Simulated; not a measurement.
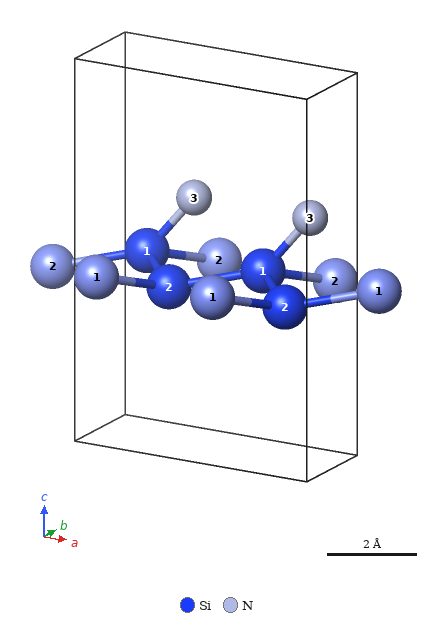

**Figure 1.** The input geometry (ball-and-stick view of the 2 × 1 repeat of the cell, with the vacuum cut short, seen slightly off an axis; neighbours outside the cell are drawn fainter; atoms are numbered from 1 in the order of the input). Near neighbours in the crystal (not all of them lie inside the picture): Si has 1 N at 1.68 Å and 3 Si at 2.27 Å; Si has 3 Si at 2.27 Å; N has 1 Si at 1.68 Å.

Si$_{2}$N: single-point calculation

System: Si$_{2}$N (slab, 3 atoms in the cell).
Method: DFT, PBE, dispersion d3bj, plane waves, PAW, PAW set soft_1, spin-polarised.

Figures and captions count atoms from 1; the log counts them from 0 in places.

**Input**
```yaml
crystal:
  lattice:
    - [3.8475254748, 0.0, 0.0]
    - [-1.9237627374, 3.3320548028, 0.0]
    - [0.0, 0.0, 15.9707979143]
  atoms:
    - { symbol: Si, position: [0.3333333333, 0.6666666667, 0.279935789] }
    - { symbol: Si, position: [0.6666666667, 0.3333333334, 0.2504571169] }
    - { symbol: "N", position: [0.6666666667, 0.8333333333, 0.3589733875], spin: 3.0 }
basis:
  ecutwfc: 420
kpoints:
  mp_grid: { grid: [7, 7, 1] }
hamiltonian:
  xc: pbe
  pseudopotentials: { kind: paw, paw: { folder: soft_1 } }
  dispersion: d3bj
scf:
  occupations: { method: gaussian, width: 0.1 }
  eigensolver: { kind: davidson }
output:
  forces: true
  eigenvalues: true
magnetization:
  spin_polarized: true
efield:
  axis: 3
  dipole_correction: true
  ramp_width: 0.04
```

Run on 1 thread of Arm Neoverse N1, 24 GiB of memory available, shared host.

Run as:
```bash
dft run input.yaml --threads 1 --pin off --max-ram 3072MiB --backend cpu --events-out ev --progress --plain --runs-dir out
```

**What the program printed**
```
Engine: dft, aarch64-unknown-linux-gnu
Pseudopotentials: kind: paw
Pseudopotential: Si, paw, valence charge 4, recommended cutoff 420 eV (normal), [file]
Pseudopotential: N, paw, valence charge 5, recommended cutoff 420 eV (normal), [file]
Functional definition: PBE
  parameter kappa = 0.804
  parameter beta = 0.06672455060314922
  exchange = pbe_x(kappa = kappa, mu = beta*pi^2/3)
  correlation = pbe_c(beta = beta)
Crystal: 3 atoms, lattice volume = 204.748 Å³
Basis set: ecut = 420 eV, 4001 PW (Γ), exchange–correlation on 54×54×216 points (8 copies of the dense FFT grid, shifted against one another)
Bands: 12, of which v1, the nominal top of the filled ones, is band 7 counted from 1 (6 counted from 0)
Symmetry: 2 space group operations
k-points: 16 of 49 (time reversal used)
Non-local potential: Si, projectors of the file, l = 0: 2, l = 1: 2, l = 2: 1
Non-local potential: N, projectors of the file, l = 0: 2, l = 1: 2, l = 2: 1
PAW form: soft (Blöchl's): semilocal exchange-correlation on the pseudo side does not see the compensation charge
PAW one-centre angular grid: Si, 110 points (default); XC on 64 Gauss nodes
PAW one-centre angular grid: N, 110 points (default); XC on 64 Gauss nodes
Initial density: superposition of atomic densities (neutral atoms: chi_scale 0, normalization atom)
Starting moments: Σ|m| = 3 μB on 1 of 3 sites
Initial wavefunctions: pseudopotential atomic-orbital guess
Functional: x = pbe(κ = 0.804, μ = 0.2195149727645171), c = pbe(β = 0.06672455060314922)
iter 1 solved again at ethr=6.76e-2 eV; its pass at ethr=1.00e-1 eV (dr2=8.79e0 eV) is discarded
SCF iter   1: F=—  HF=-1651.953478 eV  |F-HF|=—  |Δ(HF+E_count)|=         —  Δρ=5.18e-2 (↑1.82e-2 ↓5.18e-2)  dr2=8.79e0  dr2_m=1.81e0  M=1.000 μB ∫|m|=1.451 μB  β_m=0.30  ethr=6.76e-2  p=0.000 e·Å  D=5.58e-7 V/Å  ΔV_dip=-0.00 eV  dr2_dipole=1.01e0  V_vac-E_F(+/−)=7.09/7.09 eV  ⟨swp⟩=2.0  Hψ=2183  notcnv=0
efield: sawtooth ramp at fractional position 0.7847 (placed from the atoms, in the widest stretch of the axis that holds none; the zero of the levels goes with the place), width 0.0400; the density the first Hamiltonian is built on has a dipole p = 0.000 e·Å; the dipole correction subtracts the counter field D = 5.58e-7 V/Å, which shifts the + side's vacuum level by -0.00 eV against the − side's; the planar-averaged density in the ramp window peaks in size at 1.0e-6 e/Å³
preconditioner: auto → none  [insulator: Δε(μ)=0.237 eV  Ē_g=9.752 eV  σ=0.100 eV  W_gap=0.73  n_scr=8 (ndim 8)  ℏωp=9.0 eV  f_vac=0.631  D(μ)=0.37/eV (n_scr^D=2)  ε∞_Penn≈1.8]
SCF iter   2: F=—  HF=-1653.644807 eV  |F-HF|=—  |Δ(HF+E_count)|=    1.69e0  Δρ=4.42e-2 (↑4.42e-2 ↓1.46e-2)  dr2=2.09e1  dr2_m=7.47e-1  M=1.362 μB ∫|m|=1.648 μB  β_m=0.30  ethr=6.76e-2  p=-0.453 e·Å  D=-4.00e-1 V/Å  ΔV_dip=6.39 eV  dr2_dipole=4.20e0  V_vac-E_F(+/−)=8.91/2.52 eV  ⟨swp⟩=5.1  Hψ=1115  notcnv=0  defer=15  κ⁻¹=1.0e0(r=1)
preconditioner: auto → LDOS  [metal: Δε(μ)=0.043 eV  Ē_g=9.032 eV  σ=0.100 eV  W_gap=0.23  n_scr=8 (ndim 8)  ℏωp=9.4 eV  f_vac=0.642  D(μ)=1.85/eV (n_scr^D=6)]
spin=Collinear: LDOS preconditioning applied to the charge; magnetization (m = ρ↑ − ρ↓) channel mixes plain (no charge-response kernel on spin).
iter 3 solved again at ethr=6.21e-3 eV; its pass at ethr=6.76e-2 eV (dr2=8.07e-1 eV) is discarded
SCF iter   3: F=—  HF=-1651.649552 eV  |F-HF|=—  |Δ(HF+E_count)|=    2.00e0  Δρ=2.38e-2 (↑1.48e-2 ↓2.38e-2)  dr2=8.18e-1  dr2_m=5.79e-1  M=1.000 μB ∫|m|=1.439 μB  β_m=0.30  ethr=6.21e-3  p=-0.148 e·Å  D=-1.31e-1 V/Å  ΔV_dip=2.09 eV  dr2_dipole=2.97e-2  V_vac-E_F(+/−)=7.49/5.40 eV  ⟨swp⟩=3.0  Hψ=1791  notcnv=0  defer=4  κ⁻¹=1.3e-3(r=2)
SCF iter   4: F=—  HF=-1651.725377 eV  |F-HF|=—  |Δ(HF+E_count)|=   7.58e-2  Δρ=1.66e-2 (↑1.66e-2 ↓1.07e-2)  dr2=4.20e-1  dr2_m=3.27e-1  M=1.000 μB ∫|m|=1.396 μB  β_m=0.30  ethr=6.21e-3  p=-0.214 e·Å  D=-1.89e-1 V/Å  ΔV_dip=3.02 eV  dr2_dipole=7.32e-2  V_vac-E_F(+/−)=7.30/4.28 eV  ⟨swp⟩=4.1  Hψ=926  notcnv=0  defer=13  κ⁻¹=3.3e-4(r=3)
SCF iter   5: F=—  HF=-1651.787849 eV  |F-HF|=—  |Δ(HF+E_count)|=   6.25e-2  Δρ=1.13e-2 (↑1.00e-2 ↓1.13e-2)  dr2=2.62e-2  dr2_m=2.12e-1  M=0.980 μB ∫|m|=1.330 μB  β_m=0.30  ethr=3.23e-3  p=-0.170 e·Å  D=-1.50e-1 V/Å  ΔV_dip=2.40 eV  dr2_dipole=3.65e-3  V_vac-E_F(+/−)=6.89/4.49 eV  ⟨swp⟩=3.4  Hψ=850  notcnv=0  defer=4  κ⁻¹=7.0e-5(r=4)
SCF iter   6: F=—  HF=-1651.857412 eV  |F-HF|=—  |Δ(HF+E_count)|=   6.96e-2  Δρ=8.46e-3 (↑8.44e-3 ↓8.46e-3)  dr2=2.31e-3  dr2_m=1.33e-1  M=0.960 μB ∫|m|=1.281 μB  β_m=0.30  ethr=2.02e-4  p=-0.180 e·Å  D=-1.59e-1 V/Å  ΔV_dip=2.54 eV  dr2_dipole=9.87e-5  V_vac-E_F(+/−)=6.88/4.34 eV  ⟨swp⟩=3.5  Hψ=942  notcnv=0  defer=10  κ⁻¹=1.3e-5(r=5)
SCF iter   7: F=—  HF=-1651.900269 eV  |F-HF|=—  |Δ(HF+E_count)|=   4.29e-2  Δρ=6.96e-3 (↑6.69e-3 ↓6.96e-3)  dr2=1.80e-3  dr2_m=8.71e-2  M=0.940 μB ∫|m|=1.238 μB  β_m=1.20  ethr=1.77e-5  p=-0.182 e·Å  D=-1.61e-1 V/Å  ΔV_dip=2.57 eV  dr2_dipole=1.99e-4  V_vac-E_F(+/−)=6.87/4.30 eV  ⟨swp⟩=3.9  Hψ=914  notcnv=0  defer=2
Mixer restart at iter 7: flushing history
spin-set hold released at iteration 7 (site moments contracting): the magnetisation degrees of freedom join the quasi-Newton model from the next iteration; the mixer history was flushed
SCF iter   8: F=—  HF=-1651.958700 eV  |F-HF|=—  |Δ(HF+E_count)|=   5.84e-2  Δρ=1.89e-3 (↑1.41e-3 ↓1.89e-3)  dr2=1.13e-2  dr2_m=4.05e-3  M=0.902 μB ∫|m|=1.120 μB  β_m=0.34  ethr=1.38e-5  p=-0.183 e·Å  D=-1.62e-1 V/Å  ΔV_dip=2.59 eV  dr2_dipole=1.94e-3  V_vac-E_F(+/−)=6.85/4.26 eV  ⟨swp⟩=4.2  Hψ=1194  notcnv=0  defer=2
density mixer auto → msr1: a metal under ldos (density of states about μ 0.87 of a free-electron gas's, 8 screened modes)
SCF iter   9: F=—  HF=-1651.966373 eV  |F-HF|=—  |Δ(HF+E_count)|=   7.67e-3  Δρ=1.32e-3 (↑1.27e-3 ↓1.32e-3)  dr2=3.17e-3  dr2_m=2.64e-3  M=0.898 μB ∫|m|=1.095 μB  β_m=0.67  ethr=1.38e-5  p=-0.188 e·Å  D=-1.66e-1 V/Å  ΔV_dip=2.65 eV  dr2_dipole=4.54e-4  V_vac-E_F(+/−)=6.88/4.23 eV  ⟨swp⟩=3.1  Hψ=731  notcnv=0  defer=2
SCF iter  10: F=—  HF=-1651.977411 eV  |F-HF|=—  |Δ(HF+E_count)|=   1.10e-2  Δρ=5.48e-4 (↑5.48e-4 ↓4.65e-4)  dr2=1.14e-4  dr2_m=4.64e-4  M=0.883 μB ∫|m|=1.022 μB  β_m=0.84  ethr=1.38e-5  p=-0.193 e·Å  D=-1.71e-1 V/Å  ΔV_dip=2.73 eV  dr2_dipole=1.70e-5  V_vac-E_F(+/−)=6.94/4.21 eV  ⟨swp⟩=4.1  Hψ=1054  notcnv=0  defer=2
SCF iter  11: F=—  HF=-1651.978776 eV  |F-HF|=—  |Δ(HF+E_count)|=   1.36e-3  Δρ=3.35e-4 (↑3.35e-4 ↓2.08e-4)  dr2=1.25e-4  dr2_m=1.35e-4  M=0.880 μB ∫|m|=0.995 μB  β_m=0.92  ethr=8.75e-7  p=-0.195 e·Å  D=-1.73e-1 V/Å  ΔV_dip=2.76 eV  dr2_dipole=2.24e-5  V_vac-E_F(+/−)=6.96/4.20 eV  ⟨swp⟩=4.2  Hψ=1019  notcnv=0  defer=2
SCF iter  12: F=—  HF=-1651.979177 eV  |F-HF|=—  |Δ(HF+E_count)|=   4.01e-4  Δρ=1.00e-4 (↑1.00e-4 ↓9.10e-5)  dr2=2.21e-5  dr2_m=1.45e-5  M=0.878 μB ∫|m|=0.976 μB  β_m=0.96  ethr=8.75e-7  p=-0.195 e·Å  D=-1.72e-1 V/Å  ΔV_dip=2.75 eV  dr2_dipole=1.61e-6  V_vac-E_F(+/−)=6.96/4.21 eV  ⟨swp⟩=4.0  Hψ=929  notcnv=0
SCF iter  13: F=—  HF=-1651.979219 eV  |F-HF|=—  |Δ(HF+E_count)|=   4.18e-5  Δρ=2.97e-5 (↑2.97e-5 ↓2.25e-5)  dr2=3.29e-6  dr2_m=7.10e-7  M=0.877 μB ∫|m|=0.970 μB  β_m=0.92  ethr=1.70e-7  p=-0.195 e·Å  D=-1.72e-1 V/Å  ΔV_dip=2.75 eV  dr2_dipole=5.66e-8  V_vac-E_F(+/−)=6.96/4.21 eV  ⟨swp⟩=4.1  Hψ=945  notcnv=0
SCF iter  14: F=—  HF=-1651.979220 eV  |F-HF|=—  |Δ(HF+E_count)|=   1.47e-6  Δρ=9.71e-6 (↑9.71e-6 ↓6.54e-6)  dr2=1.44e-7  dr2_m=1.02e-7  M=0.877 μB ∫|m|=0.970 μB  β_m=0.92  ethr=2.53e-8  p=-0.195 e·Å  D=-1.72e-1 V/Å  ΔV_dip=2.75 eV  dr2_dipole=8.42e-9  V_vac-E_F(+/−)=6.96/4.21 eV  ⟨swp⟩=3.0  Hψ=772  notcnv=0
SCF iter  15: F=—  HF=-1651.979220 eV  |F-HF|=—  |Δ(HF+E_count)|=   2.46e-7  Δρ=2.62e-6 (↑1.71e-6 ↓2.62e-6)  dr2=7.90e-9  dr2_m=7.51e-9  M=0.877 μB ∫|m|=0.970 μB  β_m=0.96  ethr=1.11e-9  p=-0.195 e·Å  D=-1.72e-1 V/Å  ΔV_dip=2.75 eV  dr2_dipole=4.69e-10  V_vac-E_F(+/−)=6.96/4.21 eV  ⟨swp⟩=4.0  Hψ=906  notcnv=0
SCF iter  16: F=-1651.979220 eV  HF=-1651.979220 eV  |F-HF|=2.01e-9  |Δ(HF+E_count)|=   2.58e-8  Δρ=7.09e-7 (↑5.05e-7 ↓7.09e-7)  dr2=9.33e-10  dr2_m=5.56e-10  M=0.877 μB ∫|m|=0.970 μB  ethr=6.08e-11  p=-0.195 e·Å  D=-1.72e-1 V/Å  ΔV_dip=2.75 eV  dr2_dipole=6.62e-11  V_vac-E_F(+/−)=6.96/4.21 eV  ⟨swp⟩=3.7  Hψ=854  notcnv=0
SCF 1 converged in 16 iterations: F = -1651.979220 eV  dr2 = 9.33e-10
  Residual-converged pass: ⟨swp⟩=2.4  Hψ=735  notcnv=0  max |occ|·‖R‖ = 6.5e-6 eV (tolerance 6.7e-6 eV)  dr2=9.35e-10  dr2_m=5.60e-10  dr2_onsite=5.05e-11  max |Δocc| = 5.4e-9
  greatest PAW one-centre occupation: 0.846 electrons in one spin orbital (limit 2), on the N atom at site 2 (counted from 0), in its partial waves of l = 0
```

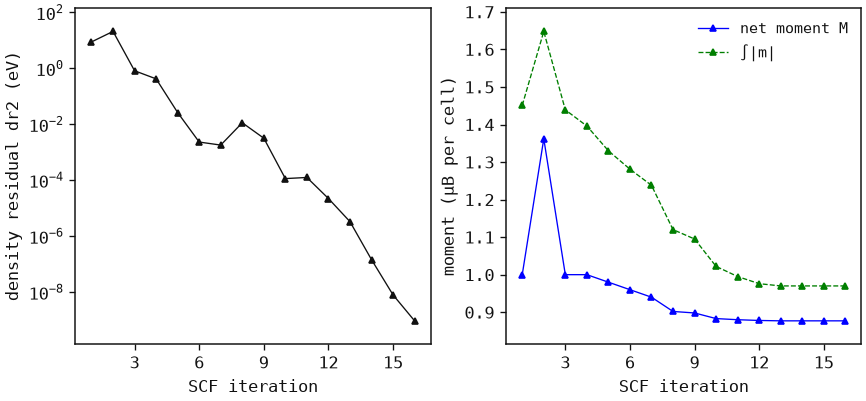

**Figure 2.** Convergence of the self-consistent field: density residual dr2 and magnetic moment against the SCF iteration. The residual falls unevenly and jumps up by a factor of two or more 2 times on the way down. The net moment goes from 1.0 to 0.9 μB per cell.

```
SCF converged after 16 iterations
Magnetization: 0.8773 μB (6.9386 up, 6.0614 down)
Absolute magnetization: 0.9717 μB (∫|ρ↑−ρ↓|, with the PAW one-centre terms)
Spin contamination: 0.0237 ħ² per cell (⟨S²⟩ above its minimum at these occupations)
Per-site moments (μB) at R_I (Å): [(0.014990736458120936, 0.6935652305561112), (0.04339599618702739, 0.9366688618373502), (0.4228675064261269, 0.6935652305561112)]
Free energy (F): -1651.979220 eV
Harris-Foulkes:  -1651.979220 eV  (|F-HF|=2.01e-9)
Internal energy: -1651.974677 eV  (E = F + TS)
E sigma→0 (E₀):  -1651.976949 eV
Entropy (-TS):   -0.004544 eV (-1.515 meV/atom)
Fermi energy:    -2.881213 eV
Dipole field:    D = -0.172191 V/Å  (p = -0.194836 e·Å, saw-weighted, corrected)
Work function:   Φ+ = 6.9622 eV   Φ− = 4.2122 eV
Levels:          The Fermi level and band energies are counted from a zero that moves with the ramp; work functions are not
--- Per-component energies (eV) ---
  E_band       = -112.331741
  E_kinetic    = 203.083198
  E_local      = -2334.461760  (includes V_loc(G=0)·N_el)
  E_nonlocal   = 83.118544
  E_hartree    = 1062.496959
  E_xc         = -169.845245
  E_vxc        = -167.097974  (∫ρ·V_xc dr)
  E_paw        = -1149.748050  (= ΣΔE_a)
  E_vpaw       = -21.878905  (= ΣTr[D̂ρ^β])
  E_aug_tail   = 0.000863  (compensation charges beyond the density's cutoff)
  E_efield     = 0.016775  (sawtooth field / dipole correction)
  E_vefield    = -0.089817  (∫n·V_field dr)
  E_ewald      = 653.811081
  E_disp       = -0.447041  (pairwise vdW)
  E_smearing   = -0.004544  (= −TS)
  E_closure    = -0.000000  (closes the sum)
  Σ components = -1651.979220   (vs F -1651.979220, Δ=0.00e0)
--- Forces (eV/Å), atoms counted from 1 ---
  atom   1  Si    -0.87645027    -0.50601880     0.16300355
  atom   2  Si     0.40371834     0.23308689    -0.11015227
  atom   3  N      0.47272899     0.27293021    -0.05284439
  max |Σ_I F_I| component: 6.89e-6 eV/Å
--- Band table (eV; the first three rows and the last of 32) ---
  k-point 0 ↑: bands = ["-18.1021", "-12.7216", "-6.1724", "-6.0424", "-4.8672", "-4.6499", "-3.0948", "-2.2781", "-0.6614", "0.1206", "0.6316", "1.7695"]
  k-point 1 ↑: bands = ["-18.0108", "-12.6183", "-7.0608", "-5.9521", "-5.2890", "-4.4726", "-3.0641", "-2.6208", "-0.3164", "0.7177", "1.1696", "2.0591"]
  k-point 2 ↑: bands = ["-17.7922", "-12.3357", "-8.4137", "-6.1764", "-5.6482", "-4.8383", "-3.3920", "-2.0921", "-0.4074", "1.5783", "2.1789", "3.2121"]
  k-point 15 ↓: bands = ["-16.8618", "-10.4907", "-10.4510", "-7.1304", "-5.2839", "-4.1354", "-2.3443", "-1.8735", "0.5709", "1.3968", "4.0552", "4.5162"]
```

**Summary**

| quantity | value |
| --- | --- |
| outcome | converged |
| electrons treated | 13 |
| free energy | −1651.9792 eV |
| Fermi energy | −2.881 eV |
| gap on the k-point mesh | none (metallic) |
| net moment of the cell | 0.88 μB |
| integrated absolute moment | 0.97 μB |
| largest force (length of the vector) | 1.025 eV/Å |
| wall time | 26 s |
| peak memory | 0.35 GiB |

**Notes**

Settings chosen away from the usual ones: scf.eigensolver.kind set to davidson; kpoints.mp_grid.grid set to [7, 7, 1] (from [9, 9, 1]). These settings are looser than, or depart from, a standard set-up, so the numbers are not reference values for this system.
